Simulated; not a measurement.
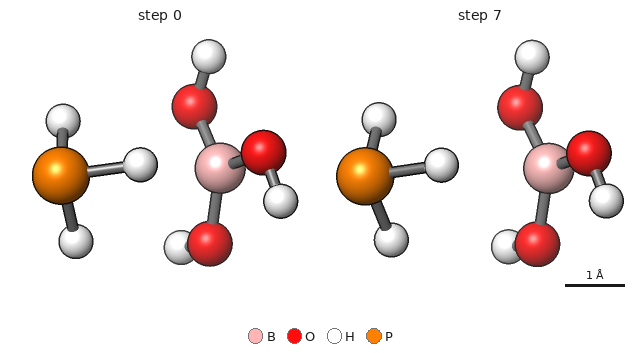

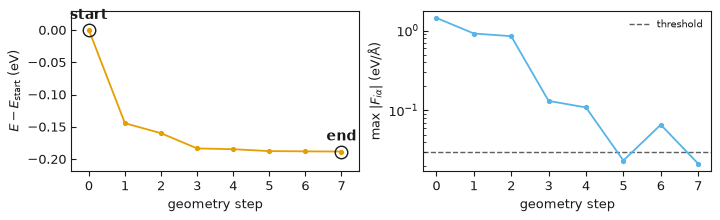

First and last geometry of a relaxation of BPH6O3, with the history of the run. A ball-and-stick model, seen at a tilt.

The run was meant to prepare an end point of a later path (reaction) calculation, from a guessed geometry; whether the relaxed structure still is that end point isn't judged here.

The calculation used RKS B3LYP-D4/def2-SVP.

Input
```yaml
crystal:
  periodic: [false, false, false]
  atoms:
    - { symbol: B, position_ang: [-0.274244, 0.041991, -0.906389] }
    - { symbol: O, position_ang: [0.708549, 1.048608, -1.181878] }
    - { symbol: O, position_ang: [0.053917, -1.268988, -1.061782] }
    - { symbol: O, position_ang: [-1.536158, 0.427118, -0.573772] }
    - { symbol: H, position_ang: [1.120327, 0.666486, 1.021891] }
    - { symbol: P, position_ang: [0.708713, -0.030459, 2.163821] }
    - { symbol: H, position_ang: [1.542144, 0.640952, -1.450852] }
    - { symbol: H, position_ang: [-0.686656, -1.860223, -0.876874] }
    - { symbol: H, position_ang: [-1.630469, 1.388082, -0.552989] }
    - { symbol: H, position_ang: [-0.673456, 0.234939, 1.928462] }
    - { symbol: H, position_ang: [0.667333, -1.288407, 1.490363] }
basis:
  gaussian: { orbitals: def2-SVP }
hamiltonian:
  xc: b3lyp
  dispersion: d4
relax:
  f_tol: 0.03
  max_steps: 50
output:
  orbitals: {}
```

Launched with:
```bash
dft run input.yaml --threads 2 --pin off --max-ram 3072MiB --backend cpu --events-out ev --progress --plain --runs-dir out
```

### What do the curves and the structures tell?

It converged. The energy falls by 0.188 eV in 7 geometry steps. The largest force component goes from 1.4 to 0.022 eV/Å. The forces were under the threshold at step 5 (counted from 0), but the run went on from there. H5 moves most after the best rigid fit: 0.46 Å. Largest moves by element: H 0.46 Å, P 0.28 Å, B 0.17 Å, O 0.15 Å. Among the contacts that change: B1–O2 1.434 → 1.368 Å, H5–P6 1.400 → 1.429 Å, B1–O3 1.360 → 1.368 Å.

| step | E − E(0), eV | largest force component, eV/Å |
| --- | --- | --- |
| 0 | 0.0000 | 1.4395 |
| 1 | -0.1444 | 0.9177 |
| 2 | -0.1599 | 0.8496 |
| 3 | -0.1835 | 0.1316 |
| 4 | -0.1847 | 0.1091 |
| 5 | -0.1876 | 0.0236 |
| 6 | -0.1880 | 0.0663 |
| 7 | -0.1883 | 0.0216 |

Limits of the set-up: the start holds two separate molecules, 2.3 Å apart at their closest, whose relative position is a soft coordinate.

The B3LYP-D4/def2-SVP relaxation behind this (11 atoms in its input) took 23 s on 2 threads of Arm Neoverse V1, with a peak memory of 0.22 GiB. The host was shared, and the program was a development build.
